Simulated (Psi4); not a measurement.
**Si4H10 (SMILES [SiH3][SiH]([SiH3])[SiH3]) at TPSS/6-31G(d) (spherical functions)**

Aim: the vertical singlet–triplet gap of Si4H10 at TPSS/6-31G* (spherical functions), from 2 runs. 

Program for the calculation: Psi4 1.11.

4 further runs of the same task are left out: 3 that didn't finish, 1 set aside as unsound or not needed. Runs told in other sessions of the task aren't counted.

## Step 1: The molecule

Si4H10: 14 atoms, total charge 0, spin state singlet. As SMILES, `[SiH3][SiH]([SiH3])[SiH3]`. The shape is that of a PBE0-D4/def2-TZVP optimisation.

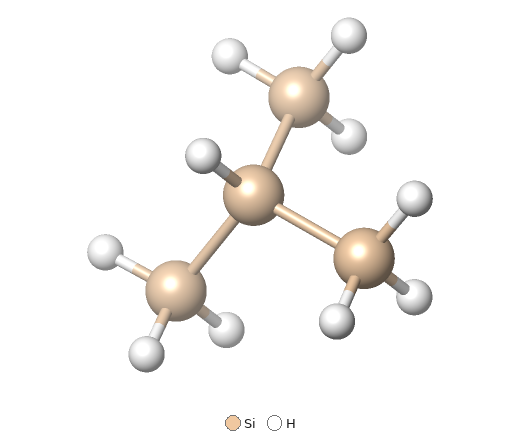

Viewed from a chosen angle; silicon light orange, hydrogen white.

## Step 2: Energy and gradient at TPSS/6-31G(d) (spherical functions)

h10si4.xyz

```xyz
14
H10Si4
Si    -1.586600     0.449770    -1.468220
Si    -0.437700    -0.033320     0.509060
Si     1.124000     1.651140     0.941090
Si     0.660040    -2.085920     0.297480
H     -2.588800    -0.607930    -1.768740
H     -2.287510     1.758070    -1.365710
H     -0.615640     0.517850    -2.593590
H     -1.409520    -0.107160     1.639330
H      2.091010     1.722300    -0.187470
H      1.875310     1.366450     2.193260
H      0.452630     2.971990     1.075490
H      1.404530    -2.417500     1.542160
H      1.628750    -2.008150    -0.829180
H     -0.310500    -3.177580     0.015050
```

run.py

```python
import psi4

psi4.set_memory(2200000000)
psi4.set_num_threads(1)
psi4.set_output_file('run.log', False)

with open('h10si4.xyz') as f:
    atoms = ''.join(f.readlines()[2:])
m = psi4.geometry('0 1\n' + atoms + 'symmetry c1')

options = {'basis': '6-31G*', 'puream': True, 'e_convergence': 1e-09, 'd_convergence': 1e-08, 'scf_type': 'pk', 'dft_radial_points': 99, 'dft_spherical_points': 590}
psi4.set_options(options)

e_tot, wfn = psi4.gradient("TPSS", return_wfn=True)
psi4.oeprop(wfn, "DIPOLE", "WIBERG_LOWDIN_INDICES", "QUADRUPOLE")
print('gradient / Eh bohr^-1')
print(e_tot.np.round(6))
print(f'energy = {wfn.energy():.10f} Eh')
```

On the command line:

```
$ python run.py
```

run.log:

```text
[...]
  Running in c1 symmetry.
[...]
  Nuclear repulsion =  328.836297667382325
[...]
  Multiplicity = 1
[...]
  Nalpha       = 33
  Nbeta        = 33
[...]
    Number of basis functions: 92
[...]
   @RKS iter   1: -1163.89453113138507   -5.48984e-01   3.68652e-03 ADIIS/DIIS
[...]
   @RKS iter  10: -1164.00558160009768   -2.27374e-13   1.00134e-09 DIIS
[...]
  @RKS Final Energy: -1164.00558160009768
   => Energetics <=
    Nuclear Repulsion Energy =            328.8362976673823255
    One-Electron Energy =               -2266.7554161757807378
    Two-Electron Energy =                 861.4270192680392029
    DFT Exchange-Correlation Energy =     -87.5134823597385036
    Empirical Dispersion Energy =           0.0000000000000000
    VV10 Nonlocal Energy =                  0.0000000000000000
    Total Energy =                      -1164.0055816000976847
[...]
  -Total Gradient:
     Atom            X                  Y                   Z
    ------   -----------------  -----------------  -----------------
       1        0.001559395563    -0.000434840011     0.001411584719
       2        0.001072616612     0.000081569649    -0.001244795407
       3       -0.001075859938    -0.001604885094    -0.000935353439
       4       -0.000626772818     0.002028524497    -0.000312972757
       5        0.000231891750    -0.000255618735     0.000564836953
       6        0.000269862996    -0.000007381957     0.000608020509
       7        0.000456837041    -0.000123539817     0.000368756485
       8        0.000176720402     0.000013882923    -0.000204457288
       9       -0.000282950329    -0.000449800761    -0.000283318952
      10       -0.000392035289    -0.000534983268     0.000007792176
      11       -0.000542474988    -0.000364782286    -0.000110944273
      12       -0.000255185602     0.000580524047     0.000198887680
[...]
 Multipole Moments:
 ------------------------------------------------------------------------------------
     Multipole            Electronic (a.u.)      Nuclear  (a.u.)        Total (a.u.)
 ------------------------------------------------------------------------------------
 L = 1.  Multiply by 2.5417464519 to convert [e a0] to [Debye]
 Dipole X            :         -0.7500507            0.7225915           -0.0274592
 Dipole Y            :         -0.0572532            0.0551368           -0.0021164
 Dipole Z            :          0.8722723           -0.8403281            0.0319442
 Magnitude           :                                                    0.0421772
 L = 2.  Multiply by 1.3450342976 to convert [e a0^2] to [Debye ang]
 Quadrupole XX       :       -361.8393022          316.6870720          -45.1522301
 Quadrupole XY       :         13.8602706          -13.8421610            0.0181097
[...]
```

Standard output:

```text
gradient / Eh bohr^-1
[[ 1.559e-03 -4.350e-04  1.412e-03]
 [ 1.073e-03  8.200e-05 -1.245e-03]
 [-1.076e-03 -1.605e-03 -9.350e-04]
 [-6.270e-04  2.029e-03 -3.130e-04]
 [ 2.320e-04 -2.560e-04  5.650e-04]
 [ 2.700e-04 -7.000e-06  6.080e-04]
 [ 4.570e-04 -1.240e-04  3.690e-04]
 [ 1.770e-04  1.400e-05 -2.040e-04]
 [-2.830e-04 -4.500e-04 -2.830e-04]
 [-3.920e-04 -5.350e-04  8.000e-06]
 [-5.420e-04 -3.650e-04 -1.110e-04]
 [-2.550e-04  5.810e-04  1.990e-04]
 [-1.570e-04  5.710e-04 -1.070e-04]
 [-4.330e-04  4.980e-04  3.800e-05]]
energy = -1164.0055816001 Eh
```

Run time: 51 s. Hardware: 1 thread of Intel Xeon 6975P-C (Granite Rapids), shared host; peak memory 1.4 GiB.

## Step 3: The triplet: a single-point energy at UTPSS/6-31G(d) (spherical functions)

run.py

```python
import numpy as np
from ase.calculators.psi4 import Psi4
from ase import Atoms

a = Atoms(['Si', 'Si', 'Si', 'Si', 'H', 'H', 'H', 'H', 'H', 'H', 'H', 'H', 'H', 'H'], positions=[
    [-1.586600, 0.449770, -1.468220],
    [-0.437700, -0.033320, 0.509060],
    [1.124000, 1.651140, 0.941090],
    [0.660040, -2.085920, 0.297480],
    [-2.588800, -0.607930, -1.768740],
    [-2.287510, 1.758070, -1.365710],
    [-0.615640, 0.517850, -2.593590],
    [-1.409520, -0.107160, 1.639330],
    [2.091010, 1.722300, -0.187470],
    [1.875310, 1.366450, 2.193260],
    [0.452630, 2.971990, 1.075490],
    [1.404530, -2.417500, 1.542160],
    [1.628750, -2.008150, -0.829180],
    [-0.310500, -3.177580, 0.015050],
])
calc = Psi4(atoms=a, method='tpss', basis='6-31G*', memory='2200MB', num_threads=1, charge=0, multiplicity=3, label='psi4-calc', reference='uks')
calc.psi4.set_options({'puream': True, 'e_convergence': 1e-09, 'd_convergence': 1e-08, 'scf_type': 'pk', 'dft_radial_points': 99, 'dft_spherical_points': 590, 'maxiter': 100})
a.calc = calc

print(f'energy: {a.get_potential_energy():.6f} eV')
```

On the command line:

```
$ python run.py
```

psi4-calc.dat:

```text
[...]
  Running in c1 symmetry.
[...]
  Nuclear repulsion =  328.836297667382325
[...]
  Multiplicity = 3
[...]
  Nalpha       = 34
  Nbeta        = 32
[...]
    Number of basis functions: 92
[...]
   @UKS iter   1: -1163.67045884343588   -3.24912e-01   3.64827e-03 ADIIS/DIIS
[...]
   @UKS iter  24: -1163.78573835802536   -5.18412e-11   8.24860e-09 DIIS
[...]
   @S^2 Observed:                2.004717827E+00
[...]
    Orbital Energies [Eh]
    ---------------------
    Alpha Occupied:
       1A    -65.692880     2A    -65.683962     3A    -65.683895
       4A    -65.675539     5A     -5.131403     6A     -5.124401
       7A     -5.124382     8A     -5.116981     9A     -3.511793
      10A     -3.503977    11A     -3.502627    12A     -3.502291
      13A     -3.502205    14A     -3.497268    15A     -3.497255
      16A     -3.496734    17A     -3.496700    18A     -3.491267
      19A     -3.491036    20A     -3.490701    21A     -0.565732
      22A     -0.512638    23A     -0.505336    24A     -0.446048
      25A     -0.352952    26A     -0.342658    27A     -0.342361
      28A     -0.331912    29A     -0.329023    30A     -0.328661
      31A     -0.308758    32A     -0.293631    33A     -0.275074
      34A     -0.050758
[...]
  @UKS Final Energy: -1163.78573835802536
   => Energetics <=
    Nuclear Repulsion Energy =            328.8362976673823255
    One-Electron Energy =               -2265.7373647200683990
    Two-Electron Energy =                 860.5882108096320735
    DFT Exchange-Correlation Energy =     -87.4728821149713980
    Empirical Dispersion Energy =           0.0000000000000000
    VV10 Nonlocal Energy =                  0.0000000000000000
    Total Energy =                      -1163.7857383580253554
  UHF NO Occupations:
  HONO-2 :   32  A 1.9991142
  HONO-1 :   33  A 1.0000000
[...]
 Multipole Moments:
 ------------------------------------------------------------------------------------
     Multipole            Electronic (a.u.)      Nuclear  (a.u.)        Total (a.u.)
 ------------------------------------------------------------------------------------
 L = 1.  Multiply by 2.5417464519 to convert [e a0] to [Debye]
 Dipole X            :         -0.6420228            0.7225915            0.0805687
 Dipole Y            :          0.0278219            0.0551368            0.0829587
 Dipole Z            :          0.8565305           -0.8403281            0.0162024
 Magnitude           :                                                    0.1167732
[...]
```

Standard output:

```text
energy: -31668.222976 eV
```

Wall time 2.3 min (1 thread of Intel Xeon 6975P-C (Granite Rapids), shared host); peak memory 1.4 GiB.

## Step 4: Outcome

At TPSS/6-31G* (spherical functions):

| quantity | value |
| --- | --- |
| singlet: total energy | -1164.00558 Eh |
| singlet: dipole moment | 0.11 D |
| singlet: HOMO energy | -7.06 eV |
| singlet: LUMO energy | -0.57 eV |
| singlet: HOMO–LUMO gap | 6.49 eV |
| singlet: largest force on an atom | 0.110 eV/Å |
| triplet: total energy | -1163.78574 Eh |
| triplet: dipole moment | 0.30 D |
| triplet: HOMO energy (highest over α and β) | -1.38 eV |
| triplet: ⟨S²⟩ | 2.005 |
| vertical energy of the triplet above the singlet | 5.982 eV |

In words: At this shape the triplet lies 5.98 eV (138 kcal/mol) above the singlet.
